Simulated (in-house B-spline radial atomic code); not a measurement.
The plutonium ion Pu⁸²⁺; electrons: [He] 2s1 2p6 3s2 3p1 (open shells shared over both j by 2j + 1). Level of theory: Dirac-Hartree-Fock, average of configuration, Fermi nucleus, basis-set limit. Computed with an in-house B-spline radial code.

```
Z = 94
electrons = 12.0
configuration = 1s2 2s1 2p6 3s2 3p1
hamiltonian = dirac
method = hf
spin_polarised = False
nucleus = fermi
rms_radius = 5.8948
mass_number = 244
atomic_mass = 244.064204401
speed_of_light = 137.035999084
```

Wanted: the electron density ρ(r) on a logarithmic scale.

The density falls from 4.6×10⁶ electrons/bohr³ at the inner end (r = 0.00021 bohr) to 0.001 at r = 0.413 bohr, a common measure of the size of an atom or ion. The steps in the slope mark the shells; the radial density has its minima at 0.019 bohr.

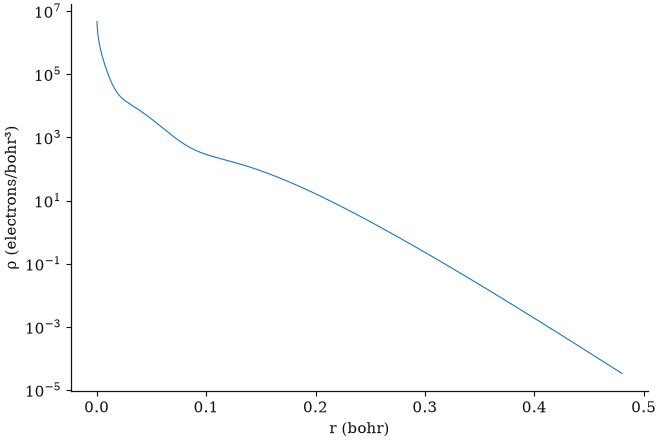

Timing: the run behind this took 0.27 s (wall time) on one thread (processor not recorded).
